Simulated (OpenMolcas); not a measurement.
**Multiconfigurational calculation for V²⁺ complex**

System: V²⁺ with 4 ligands (S; tetrahedron, 2.54 Å), neutralised by 4 outer point charges of +1.5 e, whose field is part of the energies.
Method: state-averaged SS-CASPT2, IPEA shift 0.25, imaginary shift 0.1 hartree, active space 3 electrons in the shell 3d, basis ANO-RCC-VDZP on the metal and ANO-RCC-VDZP on the ligands, DKH2 scalar Hamiltonian, spin-orbit coupling by RASSI with atomic mean-field integrals (OpenMolcas).

### Input file
```
&GATEWAY
Coord
5

V 0.0 0.0 0.0
S 1.466470 1.466470 1.466470
S 1.466470 -1.466470 -1.466470
S -1.466470 1.466470 -1.466470
S -1.466470 -1.466470 1.466470
Basis=V.ANO-RCC-VDZP,S.ANO-RCC-VDZP
Group=NoSym
NoMove
AngMom=0.0 0.0 0.0
AMFI
RICD
XField
4 Angstrom 0
2.967581 2.967581 2.967581 1.500000
2.967581 -2.967581 -2.967581 1.500000
-2.967581 2.967581 -2.967581 1.500000
-2.967581 -2.967581 2.967581 1.500000
&SEWARD
&RASSCF
FileOrb=start.orb
Symmetry=1
Spin=4
nActEl=3 0 0
Inactive=45
Ras2=5
CIRoot=10 10 1
SDav=10
CIMx=300
Iter=150 100
PrWF=0.3
OrbListing=Nothing
MaxOrb=0
LevShft=1.0
>>> COPY $Project.JobIph JOB001
&RASSCF
FileOrb=start.orb
Symmetry=1
Spin=2
nActEl=3 0 0
Inactive=45
Ras2=5
CIRoot=40 40 1
SDav=40
CIMx=300
Iter=150 100
PrWF=0.3
OrbListing=Nothing
MaxOrb=0
LevShft=1.0
>>> COPY $Project.JobIph JOB002
&RASSI
NrOfJobIphs=2 10 40
1 2 3 4 5 6 7 8 9 10
1 2 3 4 5 6 7 8 9 10 11 12 13 14 15 16 17 18 19 20 21 22 23 24 25 26 27
28 29 30 31 32 33 34 35 36 37 38 39 40
IphNames
JOB001
JOB002
EJob
SpinOrbit
DIPRint=1.0
SOCoupling=1000.0
Subsets=2
Property=9
'ANGMOM' 1 'ANGMOM' 2 'ANGMOM' 3 'MLTPL  1' 1 'MLTPL  1' 2 'MLTPL  1' 3
'AMFI' 1 'AMFI' 2 'AMFI' 3
SOProperty=3
'ANGMOM' 1 'ANGMOM' 2 'ANGMOM' 3
>>> COPY JOB001 $Project.JobIph
&CASPT2
Multistate=10 1 2 3 4 5 6 7 8 9 10
NoMult
Frozen=29
IPEA=0.25
Imaginary=0.1
MaxIter=60
WThr=0.0 0.3 0.05
PrWF=0.5
NoMix
>>> COPY JOB002 $Project.JobIph
&CASPT2
Multistate=40 1 2 3 4 5 6 7 8 9 10 11 12 13 14 15 16 17 18 19 20 21 22
23 24 25 26 27 28 29 30 31 32 33 34 35 36 37 38 39 40
NoMult
Frozen=29
IPEA=0.25
Imaginary=0.1
MaxIter=60
WThr=0.0 0.3 0.05
PrWF=0.5
NoMix
```

The file start.orb holds starting orbitals from an earlier step. A driver script formed the levels outside the program, from RASSI's spin-orbit matrix and the CASPT2 energies (for multi-state variants, the effective Hamiltonian), averaged over the components of each term or state. The log and the time are those of the CASPT2 step.

Hardware: 1 thread of Arm Neoverse V1, 24 GiB of memory available, shared host.

Launched with:
```bash
OMP_NUM_THREADS=1 MOLCAS_MEM=2457 MOLCAS_PROJECT=a pymolcas a.inp > a.log  # once for each step of the input, in one work folder
```

### Output (extracts)
```
--- CASPT2 ---
Orbital specifications:
      -----------------------

      Symmetry species                           1
                                                 a
      Frozen orbitals                           29
      Inactive orbitals                         16
      Active orbitals                            5
      Secondary orbitals                        56
      Deleted orbitals                           0
      Number of basis functions                106
Type of calculation                        SS-CASPT2
      Fock operator                              state-specific
      IPEA shift                                 0.25
      Real shift                                 0.00
      Imaginary shift                            0.10
      The input orbitals will be transformed to quasi-canonical
Reference energy:       -2545.2791457507
      E2 (Non-variational):      -0.6331627828
      Shift correction:          -0.0019887232
      E2 (Variational):          -0.6351515060
      Total energy:           -2545.9142972567
      Residual norm:              0.0000009988
      Reference weight:           0.74517
      Contributions to the CASPT2 correlation energy
      Active & Virtual Only:         -0.0191680191
      One Inactive Excited:          -0.0260127646
      Two Inactive Excited:          -0.5879819991
Reference energy:       -2545.2791457506
      E2 (Non-variational):      -0.6336096583
      Shift correction:          -0.0019977755
      E2 (Variational):          -0.6356074337
      Total energy:           -2545.9147531843
      Residual norm:              0.0000002481
      Reference weight:           0.74480
      Contributions to the CASPT2 correlation energy
      Active & Virtual Only:         -0.0194836457
      One Inactive Excited:          -0.0261534501
      Two Inactive Excited:          -0.5879725625
::    CASPT2 Root  1     Total energy:  -2545.91429726
::    CASPT2 Root  2     Total energy:  -2545.91475318
::    CASPT2 Root  3     Total energy:  -2545.91441166
::    CASPT2 Root  4     Total energy:  -2545.91328269
::    CASPT2 Root  5     Total energy:  -2545.91287777
::    CASPT2 Root  6     Total energy:  -2545.91237791
::    CASPT2 Root  7     Total energy:  -2545.90474751
::    CASPT2 Root  8     Total energy:  -2545.85900663
::    CASPT2 Root  9     Total energy:  -2545.85878130
::    CASPT2 Root 10     Total energy:  -2545.85892171
--- CASPT2 ---
Orbital specifications:
      -----------------------

      Symmetry species                           1
                                                 a
      Frozen orbitals                           29
      Inactive orbitals                         16
      Active orbitals                            5
      Secondary orbitals                        56
      Deleted orbitals                           0
      Number of basis functions                106
Type of calculation                        SS-CASPT2
      Fock operator                              state-specific
      IPEA shift                                 0.25
      Real shift                                 0.00
      Imaginary shift                            0.10
      The input orbitals will be transformed to quasi-canonical
Reference energy:       -2545.2150987795
      E2 (Non-variational):      -0.6431964598
      Shift correction:          -0.0021052396
      E2 (Variational):          -0.6453016994
      Total energy:           -2545.8604004788
      Residual norm:              0.0000004128
      Reference weight:           0.74009
      Contributions to the CASPT2 correlation energy
      Active & Virtual Only:         -0.0248700243
      One Inactive Excited:          -0.0294623204
      Two Inactive Excited:          -0.5888641151
Reference energy:       -2545.2150987795
      E2 (Non-variational):      -0.6432009213
      Shift correction:          -0.0021087101
      E2 (Variational):          -0.6453096314
      Total energy:           -2545.8604084109
      Residual norm:              0.0000004093
      Reference weight:           0.74008
      Contributions to the CASPT2 correlation energy
      Active & Virtual Only:         -0.0248720647
      One Inactive Excited:          -0.0294646477
      Two Inactive Excited:          -0.5888642089
::    CASPT2 Root  1     Total energy:  -2545.86040048
::    CASPT2 Root  2     Total energy:  -2545.86040841
::    CASPT2 Root  3     Total energy:  -2545.86136409
::    CASPT2 Root  4     Total energy:  -2545.86152876
::    CASPT2 Root  5     Total energy:  -2545.86153883
::    CASPT2 Root  6     Total energy:  -2545.86081730
::    CASPT2 Root  7     Total energy:  -2545.86075448
::    CASPT2 Root  8     Total energy:  -2545.86088705
::    CASPT2 Root  9     Total energy:  -2545.86055415
::    CASPT2 Root 10     Total energy:  -2545.84584068
::    CASPT2 Root 11     Total energy:  -2545.84584489
::    CASPT2 Root 12     Total energy:  -2545.84581672
::    CASPT2 Root 13     Total energy:  -2545.84042029
::    CASPT2 Root 14     Total energy:  -2545.84029776
::    CASPT2 Root 15     Total energy:  -2545.84047073
::    CASPT2 Root 16     Total energy:  -2545.84001992
::    CASPT2 Root 17     Total energy:  -2545.83990649
::    CASPT2 Root 18     Total energy:  -2545.83944365
::    CASPT2 Root 19     Total energy:  -2545.83944364
::    CASPT2 Root 20     Total energy:  -2545.83942442
::    CASPT2 Root 21     Total energy:  -2545.83768813
::    CASPT2 Root 22     Total energy:  -2545.83769501
::    CASPT2 Root 23     Total energy:  -2545.83762662
::    CASPT2 Root 24     Total energy:  -2545.84182541
::    CASPT2 Root 25     Total energy:  -2545.84189158
::    CASPT2 Root 26     Total energy:  -2545.84003402
::    CASPT2 Root 27     Total energy:  -2545.83997469
::    CASPT2 Root 28     Total energy:  -2545.83991760
::    CASPT2 Root 29     Total energy:  -2545.78898956
::    CASPT2 Root 30     Total energy:  -2545.78910218
```

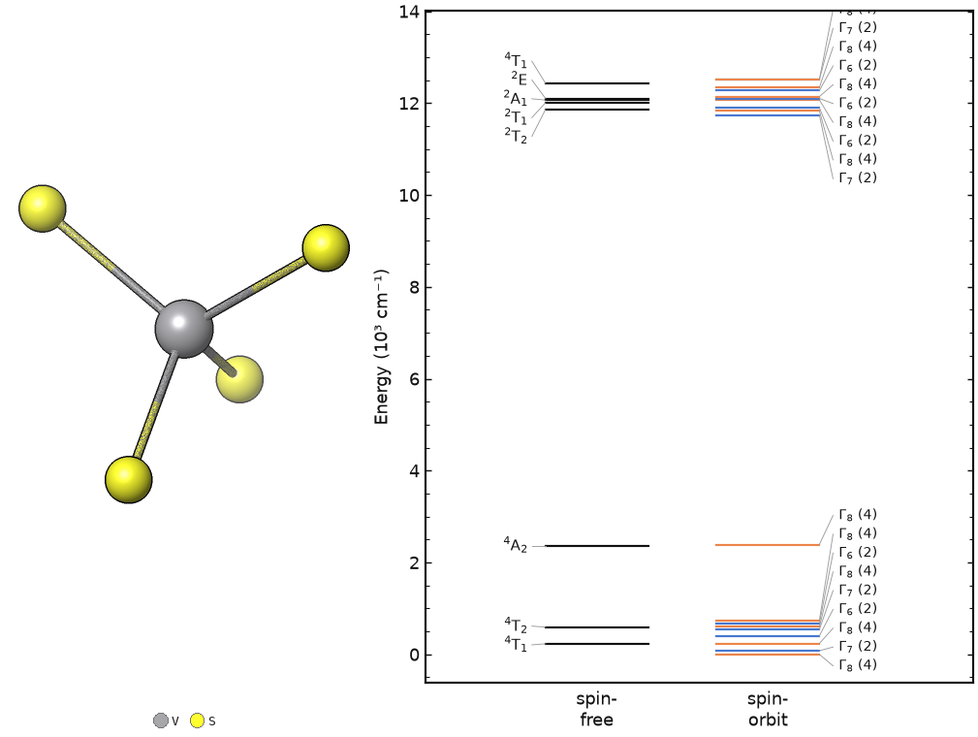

**Figure 1.** V²⁺ (3d³) with 4 ligands, S²⁻, at 2.54 Å (arrangement: tetrahedron, Td), neutralised by outer point charges of +1.5 e, and its levels. Labels give the representation in O, Td, D4 or D3 as the site allows (double group for half-integer spin) where it could be assigned and, in brackets, the degeneracy; spin-free states, where drawn, share the zero of the spin-orbit levels. The ground level is Γ₈, 4-fold degenerate, 100 % from states of spin multiplicity 4. The next level lies at 77 cm⁻¹ (Γ₇). The lowest spin-free state is ⁴T₁, from the free-ion F term; of the same spin there follow at 360 cm⁻¹ (⁴T₂), 2,140 cm⁻¹ (⁴A₂) and 12,200 cm⁻¹ (⁴T₁) above it.

### Key numbers

- outcome: converged
- energy of the lowest spin-free term: −2545.91449 hartree
- energy of the lowest spin-orbit level: −2545.91554 hartree
- CASPT2 correlation energy: −0.6353 hartree
- largest spread among components of a term: 198.6 cm⁻¹
- lowest reference weight: 0.729
- wall time: 2.4 min
- peak memory: 0.18 GiB

### Remarks

The components of ⁴T2, which symmetry makes degenerate, are split by 199 cm⁻¹ in CASPT2, and those of 1 more by over 50 cm⁻¹. This is an artefact; the levels of such states rest on averages and are uncertain by about as much. Caveats: covalent bonds, ligand orbitals missing from the active space; bare point charges leave oxide and sulfide ligands too diffuse, field too small; distances are set from ionic radii, not optimised.
